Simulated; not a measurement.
# A thicker film of Ga2O3 (0001) from two thinner ones

In a field along its normal an insulating film takes a dipole p. Written as a length, p/(ε₀AE), it should grow by 1 − 1/ε for each ångström added.

**Method.** Plane waves with PAW datasets (the program's set soft_2), PBEsol; corundum films relaxed at a bulk in-plane lattice constant near the measured one, then held in weak fields of both signs with a dipole correction (A is the cell's area, E the outer field).

| run | distance between the outer atoms (Å) | p/(ε₀AE) (Å) |
| --- | --- | --- |
| 3 units | 4.521 | 5.317 |
| 4 units | 6.880 | 7.144 |
| 6 units | 11.408 | ? |

Q: Estimate the withheld value from the rows shown.

Two rows fix a line: slope = (7.144 − 5.317) / (6.880 − 4.521) = 0.7745, intercept 1.8155. That slope means ε = 1/(1 − 0.7745) = 4.43. At 11.408 it gives 0.7745 × 11.408 + 1.8155 = 10.651 Å, beyond the rows fitted. Rounding of the rows alone allows about ±0.004 Å there; two rows can't show whether the line holds.

The run itself gives 10.620 Å: a miss of −0.031 Å, or 0.3 % of the value. The length is met to within 1 %, though ε is more sensitive than the length: the two thickest films give ε = 4.30.

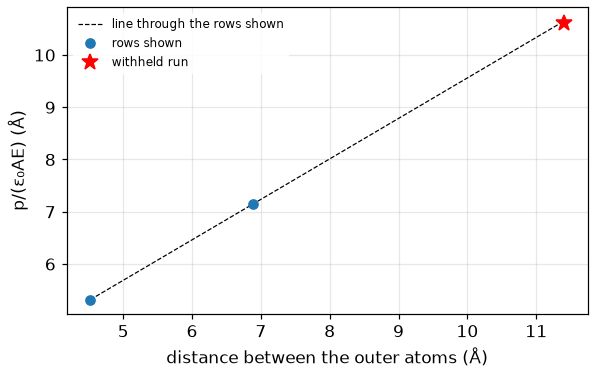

The fit and the withheld run.

**Limits.** This is the electronic response alone. A unit is one step of the cut along the normal (a plane, a pair of planes or a cell), and the layers relax along it, away from their bulk spacing where the functional's lattice constant differs from the one held.

Wall times in the study that this comes from, which may hold more runs than are used here (PBEsol, Ga2O3, k-mesh 6×6×1, cutoff 420 eV), all on 4 threads of Arm Neoverse V1, shared host:

| run | atoms | runs | wall time |
| --- | --- | --- | --- |
| relaxation of atoms | 15 | 3 | 75 s to 1.8 min each |
| SCF | 15 | 2 | 18 s each |
| relaxation of atoms | 20 | 1 | 3.4 min |
| SCF | 20 | 2 | 28 s each |
| relaxation of atoms and DOS | 30 | 1 | 8.6 min |
| SCF | 30 | 2 | 60 to 63 s each |
| relaxation of atoms | 30 | 2 | 3.5 min each |
